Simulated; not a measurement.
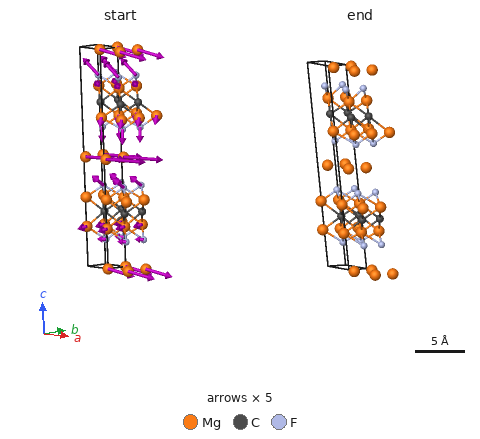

The structure of crystalline Mg3CF2 (a generated structure, set up in P1) (coarse preliminary run) before (left) and after (right) a relaxation, at one scale. The purple arrows give the displacements (the part carried along by the change of the cell is left out), magnified 5 times.

A ball-and-stick model of the cell of the calculation, repeated 2 × 2 × 1 with one cell outlined, seen from a free direction.

These are results of an electronic-structure code, DFT PBE, scalar-relativistic, plane waves, PAW, not measurements.

The input:
```yaml
crystal:
  lattice:
    - [2.7132700137, 0.0160273912, -0.0667577054]
    - [0.0160273912, 2.7822427395, -0.0465057472]
    - [-0.5481971929, -0.3818932943, 22.792249431]
  atoms:
    - { symbol: Mg, position: [-0.0141794996, 0.0579251593, 0.3146110842] }
    - { symbol: Mg, position: [0.0692842261, -0.0820727806, 0.8145924665] }
    - { symbol: Mg, position: [1.0511729498, 0.0467802861, 0.498594192] }
    - { symbol: Mg, position: [0.9798887574, 0.0201888218, -0.0008414505] }
    - { symbol: Mg, position: [0.0249969586, -0.007562419, 0.1818734253] }
    - { symbol: Mg, position: [-0.0543292014, 0.0005580645, 0.6883816025] }
    - { symbol: C, position: [0.4584779124, 0.5271789107, 0.2502587556] }
    - { symbol: C, position: [0.5462122346, 0.4343212214, 0.7508160619] }
    - { symbol: F, position: [0.4887131143, 0.4834354394, 0.371106686] }
    - { symbol: F, position: [0.4226228559, 0.5082251479, 0.8719313234] }
    - { symbol: F, position: [0.4955393302, 0.5060875229, 0.1228354333] }
    - { symbol: F, position: [0.5316003616, 0.5049346255, 0.6358404199] }
basis:
  ecutwfc: 420
kpoints:
  mp_grid: { grid: [8, 8, 1] }
hamiltonian:
  xc: pbe
scf:
  occupations: { method: gaussian, width: 0.2 }
  lower_state_search: "off"
output:
  forces: true
  stress: true
  eigenvalues: true
relax:
  adjacent_minimum: "off"
  f_tol: 0.025
  max_steps: 60
  cell: { stress_tol: 0.25 }
```

Run as
```bash
dft run input.yaml --threads 1 --pin off --max-ram 2048MiB --backend cpu --events-out ev --progress --plain --runs-dir out
```

**Summarise the run.**

The run was cut off at its time limit before the relaxation converged, so the last structure is only a point on the way. Mg3 moves most relative to the cell: 0.85 Å along [2 3 0]. Largest moves by element: Mg 0.85 Å, F 0.53 Å, C 0.17 Å. The volume changes by −6.2 %, with a 2.714 → 2.791 Å (+2.8 %), b 2.783 → 2.756 Å (−0.9 %), c 22.802 → 21.295 Å (−6.6 %), α 91.9° → 96.5°, β 92.8° → 97.7°, γ 89.3° → 87.8°. Near-neighbour distances that change, for instance: Mg2–F10 2.542 → 3.001 Å, Mg6–C8 2.455 → 2.766 Å, Mg1–F9 2.529 → 2.820 Å, Mg1–C7 2.420 → 2.633 Å. Among the angles between lasting bonds that change: C8–Mg2–F10 109.5° → 99.5°, C8–Mg2–F10 173.2° → 163.4°, Mg5–F11–Mg5 110.9° → 119.4°. The space group stays P1 (No. 1). Over 5 geometry steps the energy falls by 102 meV per atom. The largest force component goes from 0.88 to 0.51 eV/Å. The pressure goes from −0.21 to 0.23 GPa.

Time and hardware: the PBE cell relaxation behind this (12 atoms in its input) was stopped at its time limit after 4.4 min of wall time on one thread of AMD EPYC 7R43 (Zen 3), with a peak memory of 0.58 GiB. The host was shared, and the program was a development build.
